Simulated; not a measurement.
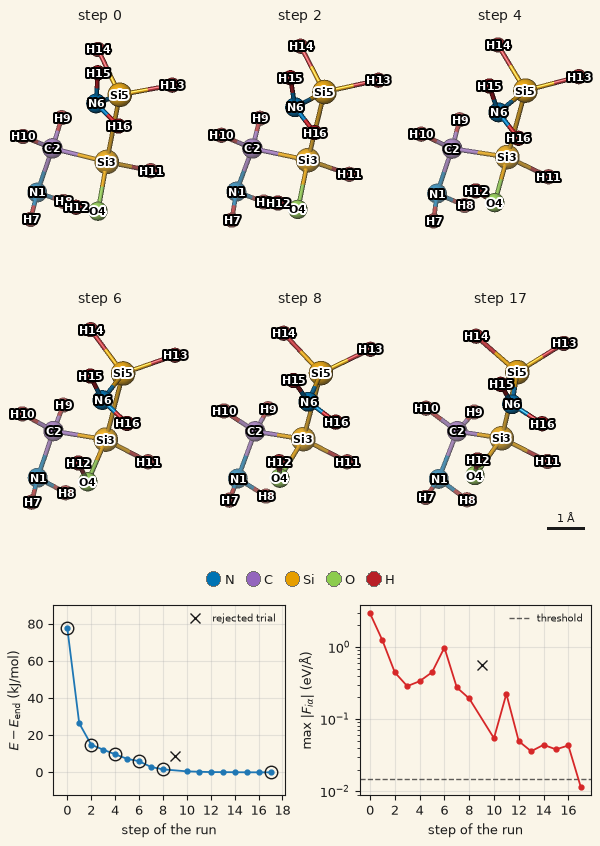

Frames of a relaxation of CH₁₀N₂OSi₂, marked on the history of the run. Style: ball-and-stick. Shown from a free direction.

The run was meant to prepare an end point of a later path (torsion) calculation, from a guessed geometry; whether the relaxed structure still is that end point isn't judged here.

These are results of RKS PBE/def2-SVP, not measurements.

The input:
```yaml
crystal:
  periodic: [false, false, false]
  atoms:
    - { symbol: "N", position_ang: [2.4958, -1.0721, -1.2726] }
    - { symbol: C, position_ang: [1.5817, 0.0475, -0.779] }
    - { symbol: Si, position_ang: [0.329, -0.5749, 0.4889] }
    - { symbol: O, position_ang: [-0.422, -1.8884, -0.0644] }
    - { symbol: Si, position_ang: [-1.1255, 1.1703, 0.9516] }
    - { symbol: "N", position_ang: [-2.5773, 1.0141, 0.0796] }
    - { symbol: H, position_ang: [1.8981, -1.786, -1.6468] }
    - { symbol: H, position_ang: [3.0226, -1.4185, -0.5242] }
    - { symbol: H, position_ang: [2.2182, 0.8534, -0.3059] }
    - { symbol: H, position_ang: [1.0497, 0.4883, -1.6024] }
    - { symbol: H, position_ang: [1.0828, -0.9882, 1.7509] }
    - { symbol: H, position_ang: [-1.1295, -1.7001, -0.7399] }
    - { symbol: H, position_ang: [-1.6004, 1.1995, 2.3709] }
    - { symbol: H, position_ang: [-0.5844, 2.5057, 0.624] }
    - { symbol: H, position_ang: [-3.1312, 1.832, 0.1896] }
    - { symbol: H, position_ang: [-3.1304, 0.2948, 0.524] }
basis:
  gaussian: { orbitals: def2-SVP }
hamiltonian:
  xc: pbe
relax:
  f_tol: 0.015
  max_steps: 40
```

Command:
```bash
dft run input.yaml --threads 2 --pin off --max-ram 3072MiB --backend cpu --events-out ev --progress --plain --runs-dir out
```

Question: Describe the path.

Answer: The atom that moves furthest after the best rigid fit is H12 (0.91 Å). By element the largest moves are H 0.91 Å, O 0.85 Å, N 0.66 Å, C 0.43 Å, Si 0.24 Å. Near-neighbour distances that change, for instance: Si5–N6 1.701 → 1.790 Å, Si3–O4 1.611 → 1.696 Å, N1–C2 1.527 → 1.474 Å, Si3–Si5 2.318 → 2.372 Å. Among the angles between lasting bonds that change: O4–Si3–Si5 112.9° → 97.6°, Si3–Si5–N6 111.4° → 98.1°, C2–Si3–Si5 107.6° → 120.6°. Among other motions, groups turn about Si3–O4 by about 50°, Si3–Si5 by about 45°. After 16 accepted moves (17 points after the start) the energy has fallen by 77.9 kJ/mol. The largest force component goes from 2.9 to 0.012 eV/Å. The line search rejected the trial step at point 9 of the run, counted from 0. The run took 34 s on 2 threads of Intel(R) Xeon(R) 6975P-C (Granite Rapids), with other jobs on the host, peak memory 0.21 GiB. From step 0 to 2: H13 moves most (0.29 Å), energy −62.9 kJ/mol. From step 2 to 4: H12 moves most (0.35 Å), energy −5.19 kJ/mol. From step 4 to 6: H12 moves most (0.32 Å), energy −3.71 kJ/mol. From step 6 to 8: O and H atoms move most (0.25 Å), energy −4.40 kJ/mol. From step 8 to 17: H14 moves most (0.25 Å), energy −1.62 kJ/mol.

```csv
step,"E − E(0), kJ/mol","largest force component, eV/Å",note
0,0.00,2.9309,
1,-51.42,1.2380,
2,-62.94,0.4453,
3,-65.62,0.2873,
4,-68.13,0.3361,
5,-70.56,0.4471,
6,-71.84,0.9841,
7,-74.94,0.2758,
8,-76.24,0.1938,
9,-69.03,0.5584,rejected
10,-77.32,0.0545,
11,-77.53,0.2242,
12,-77.71,0.0496,
13,-77.73,0.0359,
14,-77.79,0.0441,
15,-77.83,0.0382,
16,-77.85,0.0432,
17,-77.86,0.0115,
```
